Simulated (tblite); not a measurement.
Run report: C2H8F2OSi2, geometry relaxation (part 1 of 3)

System: C2H8F2OSi2, SMILES FC(F)OC([SiH3])[SiH3].
Method: GFN2-xTB geometry optimisation, gas phase (tblite 0.8.0).

It belongs to a series of runs on one base structure; here: H on C replaced by OCHF2.

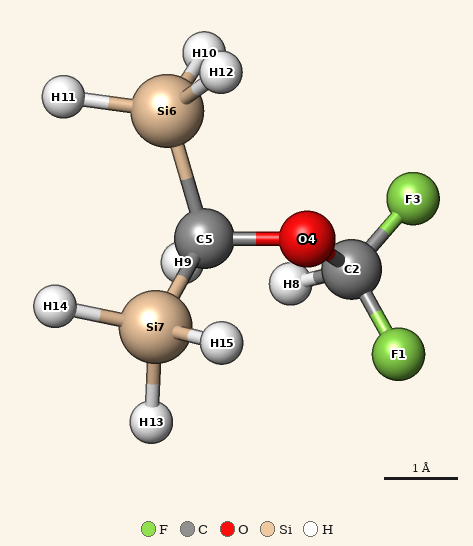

Figure 1. The starting structure (ball-and-stick view, seen at a tilt; atoms are numbered from 1 in the order of the input).

## Key numbers

| quantity | value |
| --- | --- |
| outcome | converged |
| total energy | −689.8195 eV |
| hardware | 1 CPU thread, shared host |
| wall time | 0.77 s |
| peak memory | 0.18 GiB |

## Input
```
{"job": {"kind": "relax", "xc": "GFN2-xTB", "basis": "xTB"}, "charge": 0, "multiplicity": 1}
F     -2.566900    -1.158800    -0.977500
C     -2.043800    -0.468400     0.065500
F     -2.975400     0.322800     0.690600
O     -0.991800     0.305900    -0.423000
C      0.230800    -0.117100     0.162700
Si     0.884300     1.377200     1.043000
Si     1.301400    -0.701000    -1.232300
H     -1.581200    -1.197400     0.790600
H      0.086600    -0.959200     0.860500
H     -0.020500     1.606300     2.203100
H      2.265300     1.273600     1.472700
H      0.706000     2.577800     0.188900
H      1.024100    -2.154500    -1.380400
H      2.744300    -0.599200    -0.954700
H      0.932500    -0.100000    -2.531600
```

The first line tells a small driver script what to run in tblite; the rest is the geometry in Å.

Launch command:
```bash
OMP_NUM_THREADS=1 python <driver script> task.json out
```

## The program's output
```
step      E/eV     max force
  0    -689.18976    2.519
  1    -689.44466    1.174
  2    -689.55834    1.013
  3    -689.61367    0.669
  4    -689.66931    0.445
  5    -689.68971    0.392
  6    -689.70307    0.368
  7    -689.71400    0.284
  8    -689.72430    0.216
  9    -689.73122    0.193
 10    -689.73507    0.125
 11    -689.73773    0.138
 12    -689.74019    0.135
 13    -689.74212    0.092
 14    -689.74333    0.078
 15    -689.74423    0.073
 16    -689.74519    0.095
 17    -689.74603    0.076
 18    -689.74656    0.071
 19    -689.74693    0.061
 20    -689.74735    0.068
 21    -689.74795    0.092
 22    -689.74868    0.083
 23    -689.74928    0.059
 24    -689.74969    0.057
 25    -689.75007    0.054
 26    -689.75059    0.066
 27    -689.75132    0.070
 28    -689.75222    0.082
 29    -689.75311    0.075
 30    -689.75384    0.076
 31    -689.75440    0.054
 32    -689.75493    0.059
 33    -689.75550    0.067
 34    -689.75609    0.066
 35    -689.75665    0.060
 36    -689.75714    0.068
 37    -689.75761    0.064
 38    -689.75811    0.055
 39    -689.75868    0.062
 40    -689.75934    0.069
 41    -689.76013    0.088
 42    -689.76118    0.091
 43    -689.76266    0.108
 44    -689.76445    0.115
 45    -689.76602    0.084
 46    -689.76712    0.076
 47    -689.76800    0.073
 48    -689.76888    0.077
 49    -689.76948    0.121
 50    -689.77087    0.084
 51    -689.77187    0.052
 52    -689.77255    0.058
 53    -689.77302    0.058
 54    -689.77341    0.044
 55    -689.77380    0.044
 56    -689.77430    0.057
 57    -689.77489    0.064
 58    -689.77539    0.053
 59    -689.77568    0.044
 60    -689.77591    0.037
 61    -689.77612    0.038
 62    -689.77630    0.031
 63    -689.77643    0.029
 64    -689.77655    0.039
 65    -689.77670    0.042
 66    -689.77687    0.039
 67    -689.77701    0.033
 68    -689.77710    0.022
 69    -689.77715    0.018
 70    -689.77719    0.018
 71    -689.77724    0.017
 72    -689.77728    0.021
 73    -689.77734    0.024
 74    -689.77743    0.023
 75    -689.77755    0.033
 76    -689.77766    0.030
 77    -689.77772    0.018
 78    -689.77776    0.019
 79    -689.77781    0.025
 80    -689.77792    0.031
 81    -689.77813    0.044
 82    -689.77844    0.053
 83    -689.77877    0.045
 84    -689.77903    0.038
 85    -689.77929    0.041
 86    -689.77975    0.064
 87    -689.78067    0.112
 88    -689.78202    0.192
 89    -689.78393    0.191
 90    -689.78534    0.183
 91    -689.78786    0.196
 92    -689.78906    0.052
 93    -689.78965    0.059
 94    -689.79046    0.067
 95    -689.79121    0.064
 96    -689.79371    0.076
 97    -689.79485    0.094
 98    -689.79628    0.150
 99    -689.79725    0.108
100    -689.79871    0.083
101    -689.79986    0.074
102    -689.80061    0.074
103    -689.80104    0.067
104    -689.80164    0.084
105    -689.80237    0.104
106    -689.80353    0.099
107    -689.80470    0.088
108    -689.80574    0.089
109    -689.80625    0.078
110    -689.80715    0.086
111    -689.80806    0.114
112    -689.80886    0.072
113    -689.80925    0.061
114    -689.80965    0.059
115    -689.80996    0.035
116    -689.81017    0.027
117    -689.81033    0.036
118    -689.81064    0.052
119    -689.81105    0.054
120    -689.81153    0.054
121    -689.81197    0.049
122    -689.81221    0.036
123    -689.81229    0.022
124    -689.81237    0.019
125    -689.81242    0.027
126    -689.81248    0.022
127    -689.81253    0.016
128    -689.81258    0.017
129    -689.81263    0.017
130    -689.81267    0.015
131    -689.81271    0.013
132    -689.81275    0.013
133    -689.81281    0.016
134    -689.81293    0.021
135    -689.81313    0.029
136    -689.81336    0.030
137    -689.81354    0.026
138    -689.81367    0.030
139    -689.81378    0.031
140    -689.81397    0.034
141    -689.81433    0.047
142    -689.81495    0.059
143    -689.81574    0.086
144    -689.81658    0.090
145    -689.81736    0.066
146    -689.81737    0.117
147    -689.81824    0.048
148    -689.81843    0.047
149    -689.81881    0.036
150    -689.81903    0.027
151    -689.81919    0.031
152    -689.81927    0.021
153    -689.81936    0.015
154    -689.81942    0.014
155    -689.81945    0.015
156    -689.81948    0.014
157    -689.81949    0.009
```

## Trajectory as extended XYZ (Å, eV, eV/Å), 32 of the 158 frames kept, from step=0 to step=157
```
15
Properties=species:S:1:pos:R:3:forces:R:3 step=0 energy=-689.18976
F    -2.5669   -1.1588   -0.9775   -0.5280   0.4490   0.6990
C    -2.0438   -0.4684    0.0655    1.4190   0.8670  -0.4300
F    -2.9754    0.3228    0.6906    0.4750  -0.9650  -0.8710
O    -0.9918    0.3059   -0.4230   -2.1010  -1.0530   0.9080
C     0.2308   -0.1171    0.1627    0.9760  -0.1980   0.3510
Si    0.8843    1.3772    1.0430   -0.3810   1.8490   0.8940
Si    1.3014   -0.7010   -1.2323    0.7900  -1.1620  -1.7080
H    -1.5812   -1.1974    0.7906   -1.2350   0.2290  -0.2140
H     0.0866   -0.9592    0.8605    0.1110   0.3190  -0.1180
H    -0.0205    1.6063    2.2031    0.2750  -0.1190  -0.1930
H     2.2653    1.2736    1.4727    0.1690  -0.1850   0.0340
H     0.7060    2.5778    0.1889    0.1220  -0.4290   0.0970
H     1.0241   -2.1545   -1.3804    0.0470   0.2180   0.0150
H     2.7443   -0.5992   -0.9547   -0.2360   0.1290   0.0610
H     0.9325   -0.1000   -2.5316    0.0970   0.0510   0.4740
15
Properties=species:S:1:pos:R:3:forces:R:3 step=5 energy=-689.68971
F    -2.6393   -1.1311   -0.9423    0.0990   0.0060  -0.1990
C    -2.0046   -0.4713    0.0588   -0.0880   0.0120   0.0630
F    -2.9814    0.2707    0.6278   -0.0940   0.2700   0.0350
O    -0.9961    0.2799   -0.3713   -0.2060  -0.2240  -0.0050
C     0.3164   -0.0943    0.1516   -0.0610   0.0070   0.0190
Si    0.8763    1.4718    1.0940   -0.0330  -0.1260  -0.1220
Si    1.3420   -0.7723   -1.3171   -0.1220   0.0650   0.1520
H    -1.7051   -1.2235    0.8079   -0.0750  -0.1880   0.0620
H     0.1259   -0.9177    0.8536    0.3680   0.1220   0.0550
H    -0.0228    1.6068    2.2349    0.0160   0.0480   0.1090
H     2.2695    1.2592    1.4788    0.0180   0.0350   0.0910
H     0.7151    2.5798    0.1683    0.0310   0.1080  -0.0350
H     1.0228   -2.1922   -1.3928    0.0160  -0.1770  -0.1150
H     2.7412   -0.5850   -0.9508    0.0970  -0.0150  -0.0600
H     0.9356   -0.0728   -2.5232    0.0340   0.0580  -0.0500
15
Properties=species:S:1:pos:R:3:forces:R:3 step=10 energy=-689.73507
F    -2.6415   -1.1201   -0.9645   -0.1000  -0.0450   0.0140
C    -2.0318   -0.4880    0.0729    0.0170  -0.0170  -0.0610
F    -2.9944    0.3022    0.6132   -0.0010  -0.0560  -0.0060
O    -1.0122    0.2383   -0.3599    0.1130   0.0390   0.0190
C     0.3170   -0.0854    0.1465    0.0690  -0.0670   0.0630
Si    0.8704    1.4849    1.0882    0.0240  -0.0170  -0.0390
Si    1.3360   -0.7851   -1.3197   -0.0020   0.0330   0.0220
H    -1.7659   -1.2614    0.8203   -0.0880   0.0180   0.0110
H     0.2136   -0.8926    0.8781   -0.0280  -0.0380   0.0720
H    -0.0095    1.6183    2.2553    0.0630   0.0380  -0.0560
H     2.2621    1.2658    1.4992   -0.0810   0.0420   0.0150
H     0.7261    2.6003    0.1625    0.0160   0.0440   0.0340
H     1.0307   -2.2207   -1.4231    0.0320   0.1090  -0.0520
H     2.7470   -0.5894   -0.9684   -0.0600  -0.0590  -0.0540
H     0.9478   -0.0591   -2.5225    0.0250  -0.0250   0.0170
15
Properties=species:S:1:pos:R:3:forces:R:3 step=15 energy=-689.74423
F    -2.6563   -1.1233   -0.9676    0.0320   0.0250   0.0100
C    -2.0359   -0.4948    0.0678   -0.0250  -0.0230   0.0340
F    -2.9960    0.3020    0.6057    0.0080   0.0130  -0.0270
O    -1.0040    0.2247   -0.3522   -0.0250  -0.0540  -0.0010
C     0.3256   -0.0985    0.1617   -0.0470  -0.0110   0.0190
Si    0.8713    1.4870    1.0764    0.0140   0.0570   0.0390
Si    1.3323   -0.7793   -1.3156    0.0390  -0.0240  -0.0440
H    -1.7966   -1.2681    0.8228    0.0210  -0.0170  -0.0090
H     0.2280   -0.8974    0.9030   -0.0570  -0.0360   0.0270
H     0.0060    1.6317    2.2487   -0.0190   0.0320  -0.0160
H     2.2512    1.2775    1.5106    0.0480   0.0160   0.0060
H     0.7330    2.6166    0.1677    0.0070   0.0000  -0.0110
H     1.0376   -2.2090   -1.4454   -0.0250   0.0000  -0.0310
H     2.7446   -0.6042   -0.9842    0.0450  -0.0130  -0.0010
H     0.9550   -0.0573   -2.5213   -0.0160   0.0360   0.0050
15
Properties=species:S:1:pos:R:3:forces:R:3 step=20 energy=-689.74735
F    -2.6578   -1.1235   -0.9684   -0.0040  -0.0220  -0.0030
C    -2.0395   -0.5013    0.0704    0.0270   0.0100  -0.0160
F    -2.9962    0.3049    0.5996    0.0110  -0.0090   0.0120
O    -1.0023    0.2101   -0.3508    0.0080   0.0050  -0.0030
C     0.3250   -0.1071    0.1727    0.0230   0.0040   0.0000
Si    0.8760    1.4924    1.0778   -0.0180  -0.0550  -0.0230
Si    1.3372   -0.7784   -1.3168   -0.0340   0.0210   0.0550
H    -1.8030   -1.2763    0.8248   -0.0150   0.0000   0.0040
H     0.2158   -0.9063    0.9159    0.0190   0.0270  -0.0310
H     0.0046    1.6481    2.2430   -0.0200   0.0280   0.0080
H     2.2577    1.2880    1.5148    0.0060   0.0120  -0.0070
H     0.7381    2.6215    0.1663    0.0130  -0.0300  -0.0120
H     1.0324   -2.2036   -1.4637   -0.0220  -0.0150  -0.0220
H     2.7538   -0.6145   -0.9910    0.0050  -0.0070   0.0000
H     0.9537   -0.0460   -2.5164    0.0010   0.0310   0.0380
15
Properties=species:S:1:pos:R:3:forces:R:3 step=25 energy=-689.75007
F    -2.6572   -1.1311   -0.9688   -0.0010   0.0020   0.0010
C    -2.0375   -0.5085    0.0692   -0.0120  -0.0030   0.0020
F    -2.9899    0.3043    0.5968   -0.0130  -0.0010  -0.0020
O    -0.9976    0.1977   -0.3526    0.0060   0.0080  -0.0050
C     0.3270   -0.1126    0.1810   -0.0040  -0.0090   0.0090
Si    0.8761    1.4871    1.0799    0.0060   0.0460   0.0100
Si    1.3369   -0.7784   -1.3070    0.0170  -0.0110  -0.0430
H    -1.8144   -1.2842    0.8272    0.0390   0.0090  -0.0040
H     0.2136   -0.9098    0.9216    0.0240  -0.0350   0.0340
H    -0.0037    1.6770    2.2356    0.0090  -0.0150  -0.0100
H     2.2631    1.3038    1.5143   -0.0330  -0.0220   0.0060
H     0.7498    2.6079    0.1582   -0.0010  -0.0070  -0.0420
H     1.0163   -2.1975   -1.4919   -0.0130   0.0200   0.0120
H     2.7600   -0.6296   -0.9973   -0.0260  -0.0190   0.0230
H     0.9531   -0.0181   -2.4882    0.0020   0.0390   0.0090
15
Properties=species:S:1:pos:R:3:forces:R:3 step=30 energy=-689.75384
F    -2.6556   -1.1419   -0.9671    0.0210   0.0170  -0.0010
C    -2.0335   -0.5156    0.0670    0.0160  -0.0140   0.0290
F    -2.9860    0.2991    0.5929    0.0110   0.0020  -0.0090
O    -0.9882    0.1835   -0.3539    0.0000  -0.0260   0.0420
C     0.3321   -0.1255    0.1986    0.0210   0.0100  -0.0230
Si    0.8723    1.4917    1.0766   -0.0090  -0.0330  -0.0470
Si    1.3337   -0.7750   -1.3046   -0.0220   0.0330   0.0220
H    -1.8048   -1.2863    0.8268   -0.0080  -0.0290   0.0250
H     0.2254   -0.9266    0.9400   -0.0300   0.0590  -0.0370
H    -0.0133    1.7080    2.2222    0.0000  -0.0090  -0.0150
H     2.2546    1.3102    1.5193    0.0060  -0.0190   0.0320
H     0.7650    2.5833    0.1175   -0.0140   0.0040  -0.0170
H     0.9827   -2.1819   -1.5233   -0.0150   0.0320  -0.0060
H     2.7577   -0.6627   -0.9886   -0.0020  -0.0220   0.0140
H     0.9536    0.0478   -2.4452    0.0260  -0.0050  -0.0080
15
Properties=species:S:1:pos:R:3:forces:R:3 step=35 energy=-689.75665
F    -2.6465   -1.1461   -0.9652    0.0040  -0.0460  -0.0020
C    -2.0272   -0.5274    0.0746   -0.0190   0.0070  -0.0120
F    -2.9789    0.2947    0.5892   -0.0160  -0.0090   0.0530
O    -0.9822    0.1697   -0.3451   -0.0150   0.0510  -0.0250
C     0.3371   -0.1307    0.2060   -0.0070   0.0100   0.0020
Si    0.8717    1.4925    1.0632    0.0330   0.0380   0.0320
Si    1.3299   -0.7645   -1.3011    0.0330  -0.0160  -0.0290
H    -1.8051   -1.2996    0.8360   -0.0200   0.0020   0.0020
H     0.2276   -0.9251    0.9492    0.0120  -0.0220   0.0260
H    -0.0184    1.7275    2.2016   -0.0160  -0.0020  -0.0240
H     2.2456    1.3087    1.5346   -0.0040  -0.0010   0.0010
H     0.7714    2.5657    0.0815    0.0000  -0.0040   0.0080
H     0.9504   -2.1569   -1.5517   -0.0270   0.0070  -0.0180
H     2.7547   -0.6972   -0.9772    0.0040  -0.0070   0.0090
H     0.9655    0.0969   -2.4177    0.0370  -0.0090  -0.0210
15
Properties=species:S:1:pos:R:3:forces:R:3 step=41 energy=-689.76013
F    -2.6342   -1.1689   -0.9579   -0.0220   0.0720   0.0460
C    -2.0266   -0.5368    0.0829    0.0280  -0.0200   0.0310
F    -2.9814    0.2778    0.6072   -0.0090  -0.0460  -0.0750
O    -0.9842    0.1693   -0.3332   -0.0060  -0.0010   0.0120
C     0.3417   -0.1314    0.2110   -0.0560   0.0120  -0.0070
Si    0.8784    1.4998    1.0544   -0.0260  -0.0150   0.0040
Si    1.3322   -0.7562   -1.3031   -0.0220  -0.0080   0.0160
H    -1.8084   -1.3092    0.8444    0.0550  -0.0080   0.0190
H     0.2352   -0.9216    0.9604    0.0200  -0.0090  -0.0180
H    -0.0387    1.7510    2.1669   -0.0030   0.0120  -0.0040
H     2.2409    1.3061    1.5565   -0.0190   0.0260  -0.0190
H     0.7817    2.5473    0.0443    0.0380   0.0110   0.0340
H     0.8948   -2.1217   -1.5979   -0.0070  -0.0110  -0.0180
H     2.7543   -0.7436   -0.9574   -0.0140  -0.0140  -0.0020
H     1.0099    0.1462   -2.4005    0.0440  -0.0030  -0.0180
```

Hardware: one thread of Intel Xeon 6975P-C. The machine was shared with other jobs.
